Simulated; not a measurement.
# Angle-resolved view of ZrS2 on MoS2, part 3 of 4

Wanted: the spectral function of ZrS2 on MoS2 in each sheet's zone.

DFT, PBE, plane-wave PAW, default files, scalar-relativistic (the session's first sound run).

So far, ionisation potential, upper face (eV): step 2 (relaxation) 5.96.

### Step 3. Unfolding onto the small cell (continued)

Regions along c: top from 11.7 to 22.9 Å, bottom from 0.2 to 11.7 Å.

States with weight above 0.08 nearest the zero at K of the zone, within the window kept, -5.7 to 3.7 eV (levels that the program groups as degenerate share a row):

| E (eV) | weight, total | weight, top | weight, bottom |
| --- | --- | --- | --- |
| -1.85 | 0.44 | 0.20 | 0.24 |
| -1.83 | 0.86 | 0.24 | 0.61 |
| -1.51 | 0.93 | 0.00 | 0.93 |
| -0.97 | 0.26 | 0.00 | 0.26 |
| -0.97 | 0.13 | 0.00 | 0.13 |
| -0.71 | 0.37 | 0.01 | 0.36 |
| -0.69 | 0.73 | 0.02 | 0.70 |
| 0.00 | 0.17 | 0.00 | 0.17 |
| 2.00 | 0.50 | 0.50 | 0.00 |
| 2.01 | 0.50 | 0.50 | 0.00 |

States with weight above 0.08 nearest the zero at Γ of the zone, within the window kept, -5.7 to 3.7 eV (levels that the program groups as degenerate share a row):

| E (eV) | weight, total | weight, top | weight, bottom |
| --- | --- | --- | --- |
| -1.83 | 0.29 | 0.00 | 0.28 |
| -1.51 | 0.15 | 0.00 | 0.15 |
| -1.15 | 0.87 | 0.60 | 0.28 |
| -0.97 | 1.48 | 0.01 | 1.47 |
| -0.97 | 0.74 | 0.04 | 0.71 |
| -0.71 | 0.25 | 0.00 | 0.25 |
| -0.69 | 0.55 | 0.06 | 0.48 |
| -0.46 | 1.95 | 1.93 | 0.02 |
| 0.00 | 0.66 | 0.12 | 0.54 |
| 1.23 | 2.00 | 2.00 | 0.00 |

The largest force component on a free atom is 0.112 eV/Å. The relaxation held a dispersion term that this run leaves out, so the two needn't agree; the term doesn't enter the levels.

### Step 4. Unfolding onto the lower sheet

The supercell folds the bands of 4 small cells together. Projecting each state on the small cell's wave vectors undoes that and gives the initial-state part of what angle-resolved photoemission maps, without matrix elements.

The input, input.yaml:

```yaml
crystal:
  lattice:
    - [6.3036713852, 0.0, 0.0]
    - [-3.1518356926, 5.4591395567, 0.0]
    - [0.0, 0.0, 23.1467899919]
  atoms:
    - { symbol: S, position: [0.3345492429, 0.3348791034, 0.6982658861] }
    - { symbol: S, position: [0.6651208966, -0.0003298605, 0.6982658861] }
    - { symbol: S, position: [1.0003298605, 0.6654507571, 0.6982658861] }
    - { symbol: Zr, position: [0.0, 0.0, 0.6360524143] }
    - { symbol: Zr, position: [0.3333333333, 0.6666666667, 0.634329672] }
    - { symbol: Zr, position: [0.6666666667, 0.3333333333, 0.6348044649] }
    - { symbol: S, position: [0.3317987434, 1.0003585116, 0.5720699469] }
    - { symbol: S, position: [0.6685597682, 0.6682012566, 0.5720699469] }
    - { symbol: S, position: [0.9996414884, 0.3314402318, 0.5720699469] }
    - { symbol: S, position: [0.0, 0.0, 0.436467236] }
    - { symbol: S, position: [-9.34181e-05, 0.5015044673, 0.4361259187] }
    - { symbol: S, position: [0.5015978854, 9.34181e-05, 0.4361259187] }
    - { symbol: S, position: [0.4984955327, 0.4984021146, 0.4361259187] }
    - { symbol: Mo, position: [0.3331703967, 0.1657955799, 0.36857611] }
    - { symbol: Mo, position: [0.3333333333, 0.6666666667, 0.3685496731] }
    - { symbol: Mo, position: [0.8342044201, 0.1673748167, 0.36857611] }
    - { symbol: Mo, position: [0.8326251833, 0.6668296033, 0.36857611] }
    - { symbol: S, position: [0.0, 0.0, 0.3008229712] }
    - { symbol: S, position: [-5.04547e-05, 0.5006367116, 0.3008096994] }
    - { symbol: S, position: [0.5006871663, 5.04547e-05, 0.3008096994] }
    - { symbol: S, position: [0.4993632884, 0.4993128337, 0.3008096994] }
kpoints:
  mp_grid: { grid: [6, 6, 1] }
scf:
  occupations: { method: fermi_dirac, width: 0.02 }
  n_extra_bands: 23
hamiltonian:
  xc: pbe
  pseudopotentials: { kind: paw }
output:
  forces: true
  write_potential: true
  volumetric_format: []
  eigenstates:
    kpoints:
      - [-0.33333333, -0.33333333, 0.0]
      - [-0.375, -0.375, 0.0]
      - [-0.41666667, -0.41666667, 0.0]
      - [-0.45833333, -0.45833333, 0.0]
      - [0.5, 0.5, 0.0]
      - [0.45833333, 0.45833333, 0.0]
      # [... 29 more points ...]
      - [-0.25, 0.5, 0.0]
      - [-0.29166667, -0.41666667, 0.0]
    e_range: [-6.0, 4.0]
    unfold:
      supercell_matrix: [[2, 0, 0], [0, 2, 0], [0, 0, 1]]
      layers: { axis: 3, edges: [0.008392, 0.504272, 0.990682] }
efield:
  axis: 3
  dipole_correction: true
```

Launch:

```console
$ dft run input.yaml --threads 4 --pin off --max-ram 14336MiB --backend cpu --events-out ev --progress --plain --runs-dir out
```

Numbers of over 12 decimals in the logs are rounded to 6 here.

The program printed:

```text
[...]
Crystal: 21 atoms, lattice volume = 796.542 Å³
Basis set: ecut = 420 eV, 15569 PW (Γ), exchange–correlation on 90×90×320 points (8 copies of the dense FFT grid, shifted against one another)
Bands: 111, of which v1, the nominal top of the filled ones, is band 88 counted from 1 (87 counted from 0)
Symmetry: 3 space group operations
[...]
k-points: 8 of 36 (time reversal used)
[...]
SCF iter   1: F=—  HF=-45028.976905 eV  |F-HF|=—  |Δ(HF+E_count)|=         —  Δρ=3.20e-3  dr2=2.77e-1  ethr=1.77e-3  p=-0.116 e·Å  D=-2.62e-2 V/Å  ΔV_dip=0.61 eV  dr2_dipole=7.95e-2  V_vac-E_F(+/−)=5.77/5.17 eV  ⟨swp⟩=8.5  Hψ=4136  notcnv=0  defer=7
[...]
SCF iter  10: F=-45028.955585 eV  HF=-45028.955585 eV  |F-HF|=8.57e-8  |Δ(HF+E_count)|=   8.65e-7  Δρ=2.64e-6  dr2=6.93e-8  ethr=5.68e-11  p=-0.019 e·Å  D=-4.35e-3 V/Å  ΔV_dip=0.10 eV  dr2_dipole=4.54e-9  V_vac-E_F(+/−)=5.65/5.55 eV  ⟨swp⟩=17.2  Hψ=8189  notcnv=0
SCF 1 converged in 10 iterations: F = -45028.955585 eV  dr2 = 6.93e-8
[...]
SCF converged after 10 iterations
Free energy (F): -45028.955585 eV
[...]
Internal energy: -45028.955585 eV  (E = F + TS)
E sigma→0 (E₀):  -45028.955585 eV
Entropy (-TS):   -0.000000 eV (-0.000 meV/atom)
Fermi energy:    2.168871 eV
Dipole field:    D = -0.004393 V/Å  (p = -0.019340 e·Å, saw-weighted, corrected)
Work function:   Φ+ = 5.6551 eV   Φ− = 5.5534 eV
[...]
--- Forces (eV/Å), atoms counted from 1 ---
  atom   1  S     -0.00010613    -0.00018312     0.08804699
  atom   2  S      0.00021165    -0.00000035     0.08804699
  atom   3  S     -0.00010552     0.00018347     0.08804699
  atom   4  Zr     0.00000000    -0.00000000     0.08200441
  atom   5  Zr    -0.00000000     0.00000000     0.08135798
  atom   6  Zr     0.00000000    -0.00000000     0.08178598
  atom   7  S     -0.00051368    -0.00002660     0.03960345
  atom   8  S      0.00023380     0.00045816     0.03960345
  atom   9  S      0.00027988    -0.00043156     0.03960345
  atom  10  S     -0.00000000    -0.00000000     0.01019857
  atom  11  S      0.00195438    -0.00279746     0.01140091
  atom  12  S     -0.00339986    -0.00029381     0.01140091
  atom  13  S      0.00144548     0.00309127     0.01140091
  atom  14  Mo    -0.00066526     0.00036709    -0.05680221
  atom  15  Mo    -0.00000000    -0.00000000    -0.05679858
  atom  16  Mo     0.00001472    -0.00075968    -0.05680221
  atom  17  Mo     0.00065054     0.00039259    -0.05680221
  atom  18  S     -0.00000000    -0.00000000    -0.11036506
  atom  19  S      0.00025020     0.00094629    -0.11157813
  atom  20  S      0.00069442    -0.00068983    -0.11157813
  atom  21  S     -0.00094461    -0.00025647    -0.11157813
  max |Σ_I F_I| component: 1.96e-4 eV/Å
--- Band table (eV; the first three rows and the last of 8) ---
  k-point 0: bands = [... 84 lower, 1.1699, 1.4060, 1.4060, 1.8651, 3.0966, 3.0966, 3.8630, 3.8724, ... 19 higher]
  k-point 1: bands = [... 84 lower, 1.1158, 1.3190, 1.3250, 1.8130, 3.2603, 3.3268, 3.5265, 3.7515, ... 19 higher]
  k-point 2: bands = [... 84 lower, 1.0785, 1.3230, 1.3266, 1.5593, 2.8846, 3.4619, 3.5418, 3.6003, ... 19 higher]
  k-point 7: bands = [... 84 lower, 1.0076, 1.0205, 1.0209, 1.8021, 2.6712, 2.6754, 2.6788, 3.5828, ... 19 higher]
```

Run time: 5 min. Hardware: 4 threads of Arm Neoverse N1, shared host; peak memory 3.4 GiB; 20 min of CPU time.

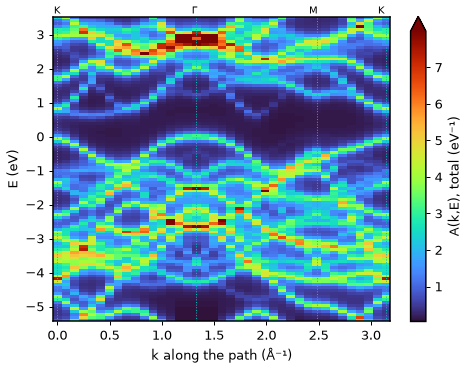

A(k,E), total over k along the path and E. Zero: valence-band maximum.

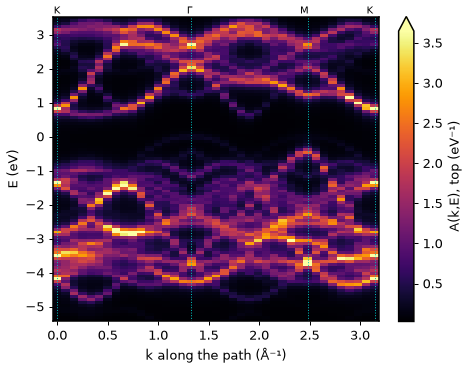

A(k,E), top over k along the path and E. Zero: valence-band maximum.

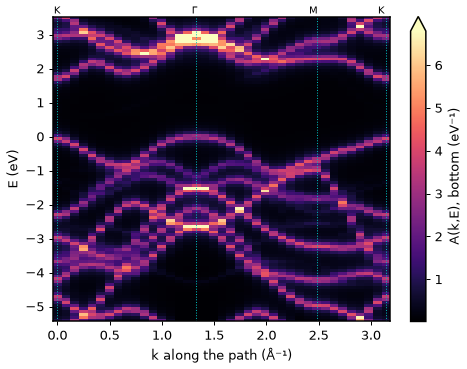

A(k,E), bottom over k along the path and E. Zero: valence-band maximum.

Peaks of A(k,E) at the labelled points: for each region the eleven nearest the zero at most, each over 6 % of that point's highest, and the highest may be left out; weight and spread sum the levels within three half widths or 0.3 eV, so near peaks share levels. Peaks of the spectral function, the first 40 of 93 rows:

| point | weight on | E (eV) | A (1/eV) | weight near the peak | rms spread of levels (eV) |
| --- | --- | --- | --- | --- | --- |
| K | total | -3.32 | 2.927 | 1.501 | 0.085 |
| K | total | -3 | 4.65 | 1.885 | 0.135 |
| K | total | -2.82 | 3.951 | 1.742 | 0.093 |
| K | total | -2.32 | 3.966 | 0.943 | 0 |
| K | total | -1.36 | 4.037 | 1.141 | 0.039 |
| K | total | -1.04 | 1.324 | 0.601 | 0.171 |
| K | total | -0.06 | 4.03 | 0.996 | 0 |
| K | total | 0.8 | 4.186 | 1.035 | 0.003 |
| K | total | 1.72 | 4.06 | 1.028 | 0.028 |
| K | total | 2.94 | 4.13 | 1.761 | 0.13 |
| K | total | 3.1 | 3.341 | 1.518 | 0.087 |
| K | top | -4.18 | 3.93 | 1.303 | 0.11 |
| K | top | -3.92 | 1.77 | 1.362 | 0.162 |
| K | top | -3.5 | 3.796 | 1.341 | 0.102 |
| K | top | -3.32 | 2.195 | 1.266 | 0.089 |
| K | top | -2.82 | 2.909 | 0.743 | 0.036 |
| K | top | -2.32 | 0.284 | 0.034 | 0 |
| K | top | -1.36 | 3.745 | 1.078 | 0.039 |
| K | top | -1.04 | 1.181 | 0.535 | 0.171 |
| K | top | 0.8 | 4.074 | 1.027 | 0.003 |
| K | top | 2.74 | 0.966 | 0.289 | 0.099 |
| K | top | 3.1 | 1.974 | 0.523 | 0.045 |
| K | bottom | -4.74 | 4.103 | 0.99 | 0 |
| K | bottom | -4.22 | 3.727 | 1.035 | 0.045 |
| K | bottom | -3.68 | 3.003 | 0.979 | 0.112 |
| K | bottom | -3.48 | 1.428 | 0.903 | 0.1 |
| K | bottom | -3 | 3.846 | 0.999 | 0.051 |
| K | bottom | -2.32 | 3.682 | 0.909 | 0 |
| K | bottom | -1.34 | 0.306 | 0.074 | 0.11 |
| K | bottom | -0.06 | 3.952 | 0.994 | 0 |
| K | bottom | 1.72 | 3.986 | 1.001 | 0.01 |
| K | bottom | 2.94 | 3.487 | 1.001 | 0.072 |
| Γ | total | -2.64 | 8.614 | 2.27 | 0.034 |
| Γ | total | -2.12 | 4.915 | 1.811 | 0.131 |
| Γ | total | -1.84 | 1.808 | 1.275 | 0.102 |
| Γ | total | -1.52 | 8.295 | 1.998 | 0 |
| Γ | total | -1.16 | 3.107 | 0.691 | 0.04 |
| Γ | total | 0 | 3.829 | 0.941 | 0 |
| Γ | total | 1.22 | 0.706 | 0.146 | 0 |
| Γ | total | 2 | 3.619 | 1.24 | 0.085 |

The planar mean, electrostatic potential oscillates, so the rows of the table below give means over windows of 1 Å about each position, cut where the curve ends. Its maxima inside the range that stand out by 2 % of the span (Å: eV): 7.7: -6.30, 9.4: -6.34, 11.7: 5.22. Its minima: 7.1: -8.03, 8.5: -18.8, 10.0: -8.04, 14.8: -13.8.

From the valence-band maximum. Planar mean, electrostatic potential against z; means over each step:

| z (Å) | planar mean, electrostatic potential (eV) |
| --- | --- |
| 0 | 5.90 |
| 1 | 5.87 |
| 2 | 5.86 |
| 3 | 5.86 |
| 4 | 5.85 |
| 5 | 5.70 |
| 6 | 2.24 |
| 7 | -7.15 |
| 8 | -11.7 |
| 9 | -12.5 |
| 10 | -7.26 |
| 11 | 1.55 |
| 12 | 4.44 |
| 13 | -3.24 |
| 14 | -8.02 |
| 15 | -10.9 |
| 16 | -5.31 |
| 17 | 2.20 |
| 18 | 5.78 |
| 19 | 5.95 |
| 20 | 5.96 |
| 21 | 5.96 |
| 22 | 5.95 |
| 23 | 5.93 |

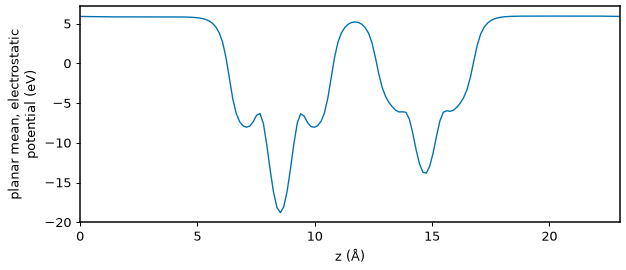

Planar mean, electrostatic potential, plotted against z.

Regions along c: top from 11.7 to 22.9 Å, bottom from 0.2 to 11.7 Å.

States with weight above 0.08 nearest the zero at Γ of the zone, within the window kept, -5.7 to 3.5 eV (levels that the program groups as degenerate share a row):

| E (eV) | weight, total | weight, top | weight, bottom |
| --- | --- | --- | --- |
| -2.12 | 0.84 | 0.18 | 0.66 |
| -2.07 | 0.23 | 0.22 | 0.01 |
| -1.85 | 0.10 | 0.10 | 0.00 |
| -1.83 | 0.11 | 0.11 | 0.00 |
| -1.51 | 2.00 | 0.00 | 2.00 |
| -1.15 | 0.65 | 0.30 | 0.35 |
| 0.00 | 0.94 | 0.06 | 0.88 |
| 1.23 | 0.15 | 0.15 | 0.00 |
| 2.00 | 0.39 | 0.38 | 0.00 |
| 2.01 | 0.38 | 0.38 | 0.00 |

States with weight above 0.08 nearest the zero at M of the zone, within the window kept, -5.7 to 3.5 eV (levels that the program groups as degenerate share a row):

| E (eV) | weight, total | weight, top | weight, bottom |
| --- | --- | --- | --- |
| -1.85 | 0.30 | 0.10 | 0.20 |
| -1.83 | 0.63 | 0.13 | 0.50 |
| -1.15 | 0.12 | 0.10 | 0.02 |
| -0.97 | 0.67 | 0.00 | 0.67 |
| -0.97 | 0.32 | 0.01 | 0.32 |
| -0.71 | 0.33 | 0.00 | 0.33 |
| -0.69 | 0.66 | 0.03 | 0.63 |
| -0.46 | 0.64 | 0.62 | 0.02 |
| 1.23 | 0.62 | 0.62 | 0.00 |
| 2.00 | 0.20 | 0.20 | 0.00 |

The largest force component on a free atom is 0.112 eV/Å. The relaxation held a dispersion term that this run leaves out, so the two needn't agree; the term doesn't enter the levels.

[end of part 3 of 4]

[Logs are printed without paths, hosts, clocks, repeated set-up lines and the standing remarks that a program may print on its own settings, such as how far it seeks lower states.]

[Hosts, paths, dates, database ids (printed as entryN), source tags and the programs' standing remarks are cut or masked in the printed files.]

[Maps of the electrostatic potential energy from the program leave out the sawtooth potential of an applied field or a dipole correction, so their vacuum need not be flat; work functions include it.]
